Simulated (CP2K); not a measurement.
# CH3BClFO (SMILES OBC(F)Cl), step by step

Aim: a geometry optimisation (PM6), then a structure relaxation (PM6), then a structure relaxation (PM6), then a structure relaxation (PM6), then a geometry optimisation (PM6), then a structure relaxation (PM6) of CH3BClFO. 

Program for the calculation: CP2K 2026.2.

2 further runs of the same task are left out: 1 that didn't finish, 1 set aside as unsound or not needed.

## (1) The structure to begin with

CH3BClFO: 8 atoms, total charge 0, spin state singlet. SMILES: `OBC(F)Cl`. One bond was lengthened or shortened from a relaxed shape. The run starts from this shape.

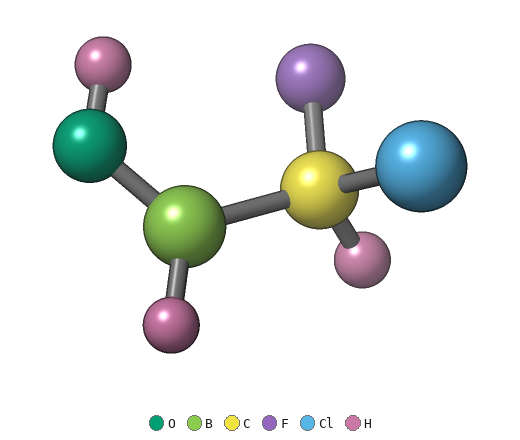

Viewed from a chosen angle; oxygen teal, boron green, carbon yellow, fluorine purple, chlorine blue, hydrogen pink.

## (2) A structure relaxation at PM6 (held atoms (5, 3), held value 1.6176 angstrom, restraint k 0.5 a.u.) (run 1)

molecule.inp reads:

```
&global
    project_name molecule
    run_type GEO_OPT
    print_level LOW
&end global

! ionic moves
&motion
    &geo_opt
        optimizer BFGS
        max_iter 100
        max_force 0.001
        rms_force 6.7E-04
    &end geo_opt
    &constraint
        &collective
            colvar 1
            intermolecular T
            target [angstrom] 1.6176
            &restraint
                k 0.5
            &end restraint
        &end collective
    &end constraint
    ! extra output
    &print
        &trajectory
            &each
                geo_opt 1
            &end each
        &end trajectory
        &forces ON
            &each
                geo_opt 1
            &end each
        &end forces
        &restart OFF
        &end restart
        &restart_history OFF
        &end restart_history
    &end print
&end motion

&force_eval
    method Quickstep
    &dft
        charge 0
        multiplicity 1
        ! Quickstep
        &qs
            method PM6
            eps_default 1.0E-10
            &se
                &coulomb
                    cutoff [angstrom] 50
                    rc_range [angstrom] 0
                &end coulomb
                &exchange
                    cutoff [angstrom] 50
                    rc_range [angstrom] 0
                &end exchange
            &end se
        &end qs
        &poisson
            periodic NONE
            poisson_solver ANALYTIC
        &end poisson
        ! SCF settings
        &scf
            scf_guess ATOMIC
            eps_scf 1.0E-06
            max_scf 100
            added_mos 4
            &diagonalization
                algorithm STANDARD
            &end diagonalization
            &mixing
                method DIRECT_P_MIXING
                alpha 0.4
            &end mixing
        &end scf
        &print
            &moments
                periodic F
                reference COM
                max_moment 1
            &end moments
            &mulliken OFF
            &end mulliken
            &hirshfeld OFF
            &end hirshfeld
        &end print
    &end dft
    &subsys
        ! box in angstrom
        &cell
            abc [angstrom] 12.9 12 13.1
            periodic NONE
        &end cell
        &coord
            O     -0.877436     0.365638     1.348843
            B      0.272384     0.336408     0.717123
            C      0.348704    -0.122782    -0.831727
            F     -0.851386    -0.652242    -1.251877
            Cl     0.644950     1.185890    -1.735190
            H     -1.664716     0.098768     0.863613
            H      1.240414     0.663348     1.280903
            H      1.117484    -0.857232    -1.094317
        &end coord
        &topology
            &center_coordinates
            &end center_coordinates
        &end topology
        &colvar
            &distance
                atoms 5 3
            &end distance
        &end colvar
    &end subsys
&end force_eval
```

The run is started by

```
$ OMP_NUM_THREADS=1 cp2k.psmp molecule.inp > molecule.out
```

The program printed:

```text
CP2K| version string:                                       CP2K version 2026.2
[...]
 GLOBAL| Method name                                                        CP2K
[...]
 GLOBAL| Run type                                                        GEO_OPT
[...]
                             - Atoms:                                          8
[...]
                             - Spherical basis functions:                     28
[...]
 Number of electrons:                                                         30
[...]
     1 P_Mix/Diag. 0.40E+00    0.0     0.69565991       -40.1372297334 -4.01E+01
[...]
  *** SCF run converged in    20 steps ***
[...]
 ENERGY| Total FORCE_EVAL ( QS ) energy [hartree]            -45.450860168515810
[...]
 OPT| Step number                                                              0
[...]
 OPT| Total energy [hartree]                                      -45.4508601685
[...]
 OPT| Step number                                                              8
[...]
 OPT| Total energy [hartree]                                      -45.4601016854
[...]
     8 DIIS/Diag.  0.32E-06    0.0     0.00000093       -45.4624137621 -3.01E-12
  *** SCF run converged in     8 steps ***
  Core-core repulsion energy [eV]:                           2080.87044546074867
  Core Hamiltonian energy [eV]:                             -2032.66721844786844
  Two-electron integral energy [eV]:                        -2570.59683787847098
  Electronic energy [eV]:                                   -3317.96563738710438
  Total energy [eV]:                                        -1237.09519192635548
  Atomic reference energy [eV]:                              1231.40538043185757
  Heat of formation [kcal/mol]:                              -131.21018051911335
[...]
 ENERGY| Total FORCE_EVAL ( QS ) energy [hartree]            -45.460102309023597
[...]
```

Wall time 0.5 s (1 thread of Arm Neoverse V1, shared host).

Steps, from the record of the run:

```
step  energy from the first frame kept (eV)
   1                                 0.0000
   2                                -0.0781
   3                                -0.0810
   4                                -0.0832
   5                                -0.0839
   6                                -0.0849
   7                                -0.0851
   8                                -0.0852
   9                                -0.0852
  10                                -0.0852
```

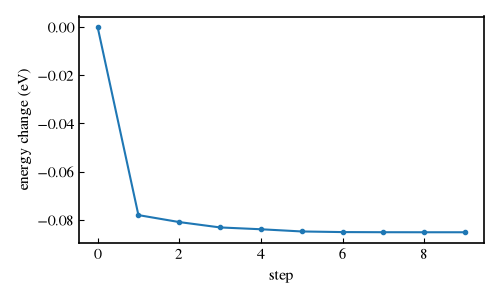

Energy along the run.

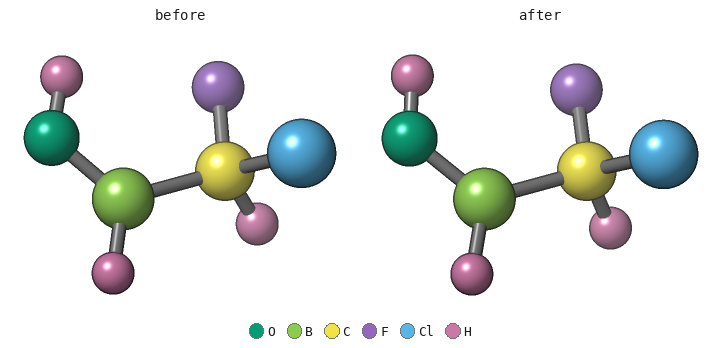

Before and after, at one scale.

After the run. Bond lengths: O1–B2 1.343 Å, B2–C3 1.610 Å, C3–F4 1.378 Å, C3–Cl5 1.654 Å, O1–H6 0.954 Å, B2–H7 1.181 Å, C3–H8 1.121 Å. Angles: O1–B2–C3 122.2°, B2–C3–F4 109.1°, B2–C3–Cl5 108.4°, F4–C3–Cl5 111.6°, O1–B2–H7 116.6°, C3–B2–H7 121.3°, B2–O1–H6 123.4°, B2–C3–H8 110.1°, F4–C3–H8 105.0°, Cl5–C3–H8 112.6°.

## (3) A structure relaxation at PM6 (held atoms (5, 3), held value 1.7075 angstrom, restraint k 0.5 a.u.) (run 2)

mol.inp reads:

```
&GLOBAL
 PROJECT mol
 RUN_TYPE GEO_OPT
 PRINT_LEVEL LOW
&END GLOBAL

&FORCE_EVAL
 METHOD QS
 &DFT
  CHARGE 0
  MULTIPLICITY 1
  &QS
   METHOD PM6
   EPS_DEFAULT 1.0E-10
   &SE
    &COULOMB
     CUTOFF [angstrom] 50
     RC_RANGE [angstrom] 0
    &END COULOMB
    &EXCHANGE
     CUTOFF [angstrom] 50
     RC_RANGE [angstrom] 0
    &END EXCHANGE
   &END SE
  &END QS
  &POISSON
   PERIODIC NONE
   POISSON_SOLVER ANALYTIC
  &END POISSON
  &SCF
   SCF_GUESS ATOMIC
   EPS_SCF 1.0E-06
   MAX_SCF 100
   ADDED_MOS 4
   &DIAGONALIZATION
    ALGORITHM STANDARD
   &END DIAGONALIZATION
   &MIXING
    METHOD DIRECT_P_MIXING
    ALPHA 0.4
   &END MIXING
  &END SCF
  &PRINT
   &MOMENTS
    PERIODIC F
    REFERENCE COM
    MAX_MOMENT 1
   &END MOMENTS
   &MULLIKEN OFF
   &END MULLIKEN
   &HIRSHFELD OFF
   &END HIRSHFELD
  &END PRINT
 &END DFT
 &SUBSYS
  &CELL
   ABC [angstrom] 12.9 12.1 13.1
   PERIODIC NONE
  &END CELL
  &COORD
   O     -0.893900     0.292907     1.399053
   B      0.255920     0.263677     0.767333
   C      0.332240    -0.195513    -0.781517
   F     -0.867850    -0.724973    -1.201667
   Cl     0.644950     1.185890    -1.735190
   H     -1.681180     0.026037     0.913823
   H      1.223950     0.590617     1.331113
   H      1.101020    -0.929963    -1.044107
  &END COORD
  &TOPOLOGY
   &CENTER_COORDINATES
   &END CENTER_COORDINATES
  &END TOPOLOGY
  &COLVAR
   &DISTANCE
    ATOMS 5 3
   &END DISTANCE
  &END COLVAR
 &END SUBSYS
&END FORCE_EVAL

&MOTION
 &GEO_OPT
  OPTIMIZER BFGS
  MAX_ITER 100
  MAX_FORCE 0.001
  RMS_FORCE 6.7E-04
 &END GEO_OPT
 &CONSTRAINT
  &COLLECTIVE
   COLVAR 1
   INTERMOLECULAR T
   TARGET [angstrom] 1.7075
   &RESTRAINT
    K 0.5
   &END RESTRAINT
  &END COLLECTIVE
 &END CONSTRAINT
 &PRINT
  &TRAJECTORY
   &EACH
    GEO_OPT 1
   &END EACH
  &END TRAJECTORY
  &FORCES ON
   &EACH
    GEO_OPT 1
   &END EACH
  &END FORCES
  &RESTART OFF
  &END RESTART
  &RESTART_HISTORY OFF
  &END RESTART_HISTORY
 &END PRINT
&END MOTION
```

The run is started by

```
$ OMP_NUM_THREADS=1 cp2k.psmp -i mol.inp > mol.out 2>&1
```

The program printed:

```text
CP2K| version string:                                       CP2K version 2026.2
[...]
 GLOBAL| Method name                                                        CP2K
[...]
 GLOBAL| Run type                                                        GEO_OPT
[...]
                             - Atoms:                                          8
[...]
                             - Spherical basis functions:                     28
[...]
 Number of electrons:                                                         30
[...]
     1 P_Mix/Diag. 0.40E+00    0.0     0.69672670       -40.1921219794 -4.02E+01
[...]
  *** SCF run converged in    21 steps ***
[...]
 ENERGY| Total FORCE_EVAL ( QS ) energy [hartree]            -45.464020666280582
[...]
 OPT| Step number                                                              0
[...]
 OPT| Total energy [hartree]                                      -45.4640206663
[...]
 OPT| Step number                                                              8
[...]
 OPT| Total energy [hartree]                                      -45.4682953839
[...]
     9 DIIS/Diag.  0.17E-06    0.0     0.00000040       -45.4687376778 -2.20E-12
  *** SCF run converged in     9 steps ***
  Core-core repulsion energy [eV]:                           2070.01697453144288
  Core Hamiltonian energy [eV]:                             -2032.29751090557784
  Two-electron integral energy [eV]:                        -2549.97347610066436
  Electronic energy [eV]:                                   -3307.28424895591024
  Total energy [eV]:                                        -1237.26727442446736
  Atomic reference energy [eV]:                              1231.40538043185757
  Heat of formation [kcal/mol]:                              -135.17849751226797
[...]
 ENERGY| Total FORCE_EVAL ( QS ) energy [hartree]            -45.468295761098965
[...]
```

Run time: 0.48 s. Hardware: 1 thread of Arm Neoverse V1, shared host.

The path in brief:

```
step  energy from the first frame kept (eV)
   1                                 0.0000
   2                                -0.0327
   3                                -0.0364
   4                                -0.0384
   5                                -0.0399
   6                                -0.0409
   7                                -0.0414
   8                                -0.0415
   9                                -0.0415
  10                                -0.0415
```

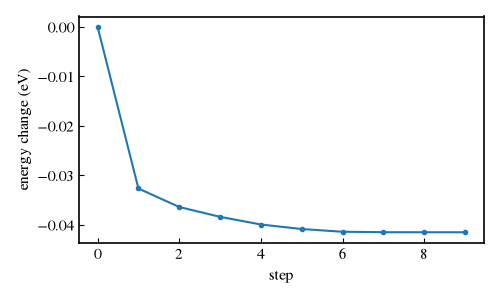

Energy along the run.

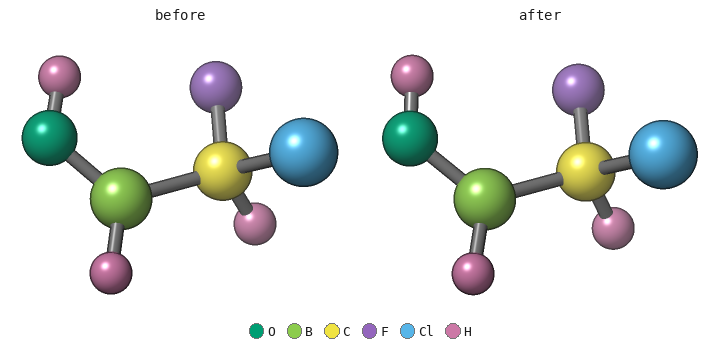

Before and after, at one scale.

After the run. Bond lengths: O1–B2 1.343 Å, B2–C3 1.605 Å, C3–F4 1.367 Å, C3–Cl5 1.723 Å, O1–H6 0.953 Å, B2–H7 1.181 Å, C3–H8 1.115 Å. Angles: O1–B2–C3 122.2°, B2–C3–F4 110.9°, B2–C3–Cl5 105.5°, F4–C3–Cl5 110.3°, O1–B2–H7 116.6°, C3–B2–H7 121.1°, B2–O1–H6 123.6°, B2–C3–H8 112.9°, F4–C3–H8 106.4°, Cl5–C3–H8 110.8°.

## (4) A structure relaxation at PM6 (held atoms (5, 3), held value 1.7973 angstrom, restraint k 0.5 a.u.) (run 3)

gas.inp reads:

```
&GLOBAL
 PROJECT gas
 RUN_TYPE GEO_OPT
 PRINT_LEVEL LOW
&END GLOBAL

&FORCE_EVAL
 METHOD QS
 &DFT
  &QS
   METHOD PM6
   EPS_DEFAULT 1.0E-10
   &SE
    &COULOMB
     CUTOFF [angstrom] 50
     RC_RANGE [angstrom] 0
    &END COULOMB
    &EXCHANGE
     CUTOFF [angstrom] 50
     RC_RANGE [angstrom] 0
    &END EXCHANGE
   &END SE
  &END QS
  ! no periodic images
  &POISSON
   PERIODIC NONE
   POISSON_SOLVER ANALYTIC
  &END POISSON
  &SCF
   SCF_GUESS ATOMIC
   EPS_SCF 1.0E-06
   MAX_SCF 100
   ADDED_MOS 4
   &DIAGONALIZATION
    ALGORITHM STANDARD
   &END DIAGONALIZATION
   &MIXING
    METHOD DIRECT_P_MIXING
    ALPHA 0.4
   &END MIXING
  &END SCF
  ! extra output
  &PRINT
   &MOMENTS
    PERIODIC F
    REFERENCE COM
    MAX_MOMENT 1
   &END MOMENTS
   &MULLIKEN OFF
   &END MULLIKEN
   &HIRSHFELD OFF
   &END HIRSHFELD
  &END PRINT
 &END DFT
 ! structure
 &SUBSYS
  &CELL
   ABC 12.9 12.2 13.2
   PERIODIC NONE
  &END CELL
  &COORD
   O     -0.910346     0.220257     1.449209
   B      0.239474     0.191027     0.817489
   C      0.315794    -0.268163    -0.731361
   F     -0.884296    -0.797623    -1.151511
   Cl     0.644950     1.185890    -1.735190
   H     -1.697626    -0.046613     0.963979
   H      1.207504     0.517967     1.381269
   H      1.084574    -1.002613    -0.993951
  &END COORD
  &TOPOLOGY
   &CENTER_COORDINATES
   &END CENTER_COORDINATES
  &END TOPOLOGY
  &COLVAR
   &DISTANCE
    ATOMS 5 3
   &END DISTANCE
  &END COLVAR
 &END SUBSYS
&END FORCE_EVAL

! ionic moves
&MOTION
 &GEO_OPT
  OPTIMIZER BFGS
  MAX_ITER 100
  MAX_FORCE 0.001
  RMS_FORCE 6.7E-04
 &END GEO_OPT
 &CONSTRAINT
  &COLLECTIVE
   COLVAR 1
   INTERMOLECULAR T
   TARGET [angstrom] 1.7973
   &RESTRAINT
    K 0.5
   &END RESTRAINT
  &END COLLECTIVE
 &END CONSTRAINT
 ! extra output
 &PRINT
  &TRAJECTORY
   &EACH
    GEO_OPT 1
   &END EACH
  &END TRAJECTORY
  &FORCES ON
   &EACH
    GEO_OPT 1
   &END EACH
  &END FORCES
  &RESTART OFF
  &END RESTART
  &RESTART_HISTORY OFF
  &END RESTART_HISTORY
 &END PRINT
&END MOTION
```

The run is started by

```
$ OMP_NUM_THREADS=1 cp2k.psmp gas.inp > gas.out
```

The program printed:

```text
CP2K| version string:                                       CP2K version 2026.2
[...]
 GLOBAL| Method name                                                        CP2K
[...]
 GLOBAL| Run type                                                        GEO_OPT
[...]
                             - Atoms:                                          8
[...]
                             - Spherical basis functions:                     28
[...]
 Number of electrons:                                                         30
[...]
     1 P_Mix/Diag. 0.40E+00    0.0     0.69787897       -40.2360154211 -4.02E+01
[...]
  *** SCF run converged in    20 steps ***
[...]
 ENERGY| Total FORCE_EVAL ( QS ) energy [hartree]            -45.467365170231737
[...]
 OPT| Step number                                                              0
[...]
 OPT| Total energy [hartree]                                      -45.4673651702
[...]
 OPT| Step number                                                              8
[...]
 OPT| Total energy [hartree]                                      -45.4706672145
[...]
     9 DIIS/Diag.  0.18E-06    0.0     0.00000038       -45.4706688563 -3.03E-12
  *** SCF run converged in     9 steps ***
  Core-core repulsion energy [eV]:                           2059.92946788535437
  Core Hamiltonian energy [eV]:                             -2032.01113131477473
  Two-electron integral energy [eV]:                        -2530.47632206995286
  Electronic energy [eV]:                                   -3297.24929234975070
  Total energy [eV]:                                        -1237.31982446439702
  Atomic reference energy [eV]:                              1231.40538043185757
  Heat of formation [kcal/mol]:                              -136.39033031764330
[...]
 ENERGY| Total FORCE_EVAL ( QS ) energy [hartree]            -45.470668596963442
[...]
```

Run time: 0.48 s. Hardware: 1 thread of Arm Neoverse V1, shared host.

Steps, from the record of the run:

```
step  energy from the first frame kept (eV)
   1                                 0.0000
   2                                -0.0110
   3                                -0.0144
   4                                -0.0182
   5                                -0.0210
   6                                -0.0225
   7                                -0.0232
   8                                -0.0233
   9                                -0.0233
  10                                -0.0233
```

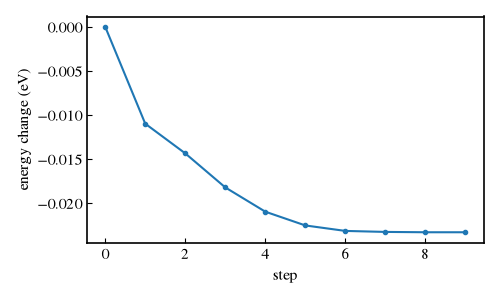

Energy along the run.

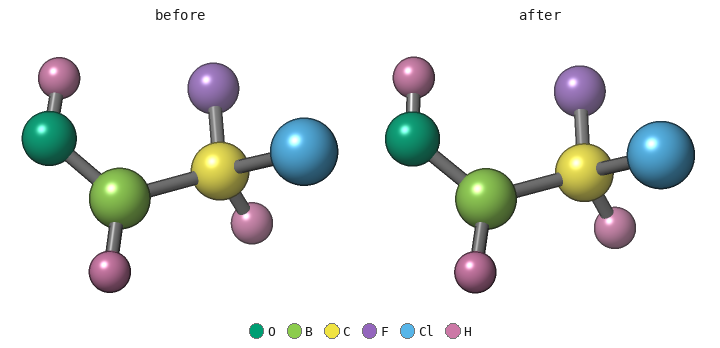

Before and after, at one scale.

After the run. Bond lengths: O1–B2 1.343 Å, B2–C3 1.600 Å, C3–F4 1.357 Å, C3–Cl5 1.797 Å, O1–H6 0.953 Å, B2–H7 1.181 Å, C3–H8 1.109 Å. Angles: O1–B2–C3 122.2°, B2–C3–F4 112.7°, B2–C3–Cl5 102.4°, F4–C3–Cl5 108.9°, O1–B2–H7 116.7°, C3–B2–H7 121.1°, B2–O1–H6 123.7°, B2–C3–H8 115.7°, F4–C3–H8 107.8°, Cl5–C3–H8 109.1°.

## (5) A structure relaxation at PM6 (held atoms (5, 3), held value 1.8872 angstrom, restraint k 0.5 a.u.) (run 4)

calc.inp reads:

```
&global
  project calc
  run_type GEO_OPT
  print_level LOW
&end global
&motion
  &geo_opt
    optimizer BFGS
    max_iter 100
    max_force 0.001
    rms_force 6.7E-04
  &end geo_opt
  &constraint
    &collective
      colvar 1
      intermolecular T
      target [angstrom] 1.8872
      &restraint
        k 0.5
      &end restraint
    &end collective
  &end constraint
  &print
    &trajectory
      &each
        geo_opt 1
      &end each
    &end trajectory
    &forces ON
      &each
        geo_opt 1
      &end each
    &end forces
    &restart OFF
    &end restart
    &restart_history OFF
    &end restart_history
  &end print
&end motion
&force_eval
  method QS
  &dft
    ! Quickstep
    &qs
      method PM6
      eps_default 1.0E-10
      &se
        &coulomb
          cutoff [angstrom] 50
          rc_range [angstrom] 0
        &end coulomb
        &exchange
          cutoff [angstrom] 50
          rc_range [angstrom] 0
        &end exchange
      &end se
    &end qs
    &poisson
      periodic NONE
      poisson_solver ANALYTIC
    &end poisson
    &scf
      scf_guess ATOMIC
      eps_scf 1.0E-06
      max_scf 100
      added_mos 4
      &diagonalization
        algorithm STANDARD
      &end diagonalization
      &mixing
        method DIRECT_P_MIXING
        alpha 0.4
      &end mixing
    &end scf
    &print
      &moments
        periodic F
        reference COM
        max_moment 1
      &end moments
      &mulliken OFF
      &end mulliken
      &hirshfeld OFF
      &end hirshfeld
    &end print
  &end dft
  &subsys
    &cell
      abc 12.9 12.3 13.2
      periodic NONE
    &end cell
    &coord
      O     -0.926810     0.147526     1.499420
      B      0.223010     0.118296     0.867700
      C      0.299330    -0.340894    -0.681150
      F     -0.900760    -0.870354    -1.101300
      Cl     0.644950     1.185890    -1.735190
      H     -1.714090    -0.119344     1.014190
      H      1.191040     0.445236     1.431480
      H      1.068110    -1.075344    -0.943740
    &end coord
    &topology
      &center_coordinates
      &end center_coordinates
    &end topology
    &colvar
      &distance
        atoms 5 3
      &end distance
    &end colvar
  &end subsys
&end force_eval
```

The run is started by

```
$ OMP_NUM_THREADS=1 cp2k.psmp -i calc.inp > calc.out 2>&1
```

The program printed:

```text
CP2K| version string:                                       CP2K version 2026.2
[...]
 GLOBAL| Method name                                                        CP2K
[...]
 GLOBAL| Run type                                                        GEO_OPT
[...]
                             - Atoms:                                          8
[...]
                             - Spherical basis functions:                     28
[...]
 Number of electrons:                                                         30
[...]
     1 P_Mix/Diag. 0.40E+00    0.0     0.69907585       -40.2711672311 -4.03E+01
[...]
  *** SCF run converged in    18 steps ***
[...]
 ENERGY| Total FORCE_EVAL ( QS ) energy [hartree]            -45.463716489496051
[...]
 OPT| Step number                                                              0
[...]
 OPT| Total energy [hartree]                                      -45.4637164895
[...]
 OPT| Step number                                                             25
[...]
 OPT| Total energy [hartree]                                      -45.4687725820
[...]
     8 DIIS/Diag.  0.16E-06    0.0     0.00000067       -45.4690085295 -2.62E-12
  *** SCF run converged in     8 steps ***
  Core-core repulsion energy [eV]:                           2057.92010281710600
  Core Hamiltonian energy [eV]:                             -2031.65253071176130
  Two-electron integral energy [eV]:                        -2527.08443355965392
  Electronic energy [eV]:                                   -3295.19474749158826
  Total energy [eV]:                                        -1237.27464467448226
  Atomic reference energy [eV]:                              1231.40538043185757
  Heat of formation [kcal/mol]:                              -135.34845952873522
[...]
 ENERGY| Total FORCE_EVAL ( QS ) energy [hartree]            -45.468772619206234
[...]
```

Wall time 0.83 s (1 thread of Arm Neoverse V1, shared host).

The path in brief:

```
step  energy from the first frame kept (eV)
   1                                 0.0000
   3                                -0.1029
   5                                -0.1178
   7                                -0.1247
   9                                -0.1254
  11                                -0.1259
  13                                -0.1271
  15                                -0.1286
  17                                -0.1297
  19                                -0.1303
  21                                -0.1307
  23                                -0.1308
  25                                -0.1308
  27                                -0.1308
```

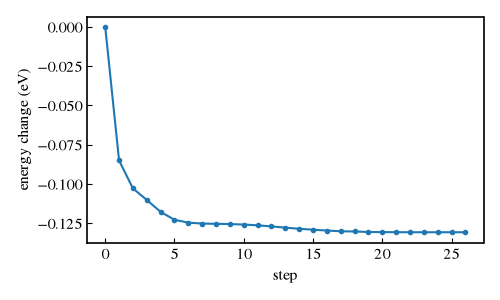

Energy along the run.

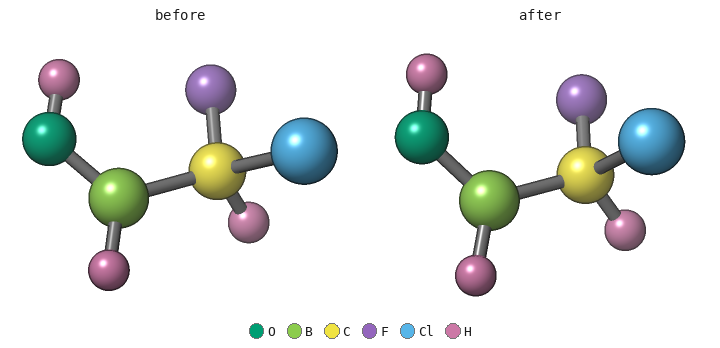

Before and after, at one scale.

After the run. Bond lengths: O1–B2 1.343 Å, B2–C3 1.597 Å, C3–F4 1.347 Å, C3–Cl5 1.876 Å, O1–H6 0.953 Å, B2–H7 1.181 Å, C3–H8 1.103 Å. Angles: O1–B2–C3 121.7°, B2–C3–F4 114.5°, B2–C3–Cl5 97.6°, F4–C3–Cl5 107.6°, O1–B2–H7 117.0°, C3–B2–H7 121.2°, B2–O1–H6 123.5°, B2–C3–H8 119.2°, F4–C3–H8 109.2°, Cl5–C3–H8 107.3°.

[end of part 1 of 2]
